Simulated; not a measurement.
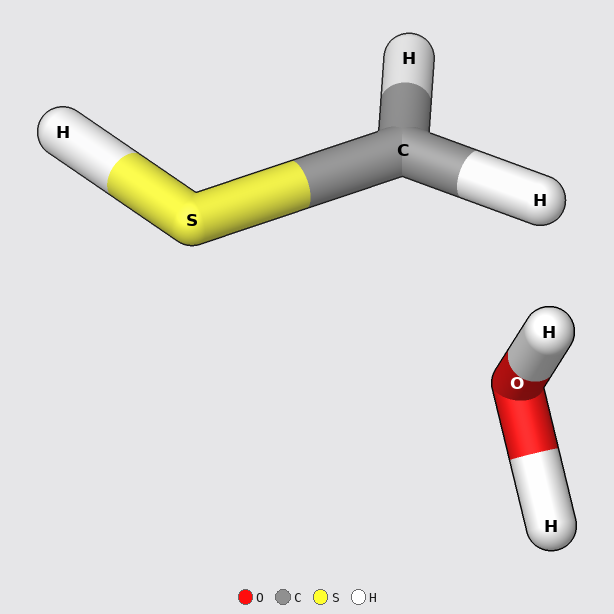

The species has charge +1 and is a spin singlet. The geometry was computed by an optimisation with PBE0-D4/def2-TZVP. No frequency run is at hand to confirm it as a minimum. Level of theory: RKS PBE0-D4/def2-TZVPP.

Computed properties:

The species is CH5OS(+).
- HOMO energy (Kohn–Sham orbital): −13.70 eV
- LUMO energy (Kohn–Sham orbital): −9.15 eV
- HOMO–LUMO gap: 4.55 eV
- dispersion correction: −7.1 kJ/mol

Run time: the PBE0-D4/def2-TZVPP run behind this (8 atoms in its input) took 1.9 s (wall time) on 2 threads of Arm Neoverse V1. The host was shared with other jobs. The program was a development build.
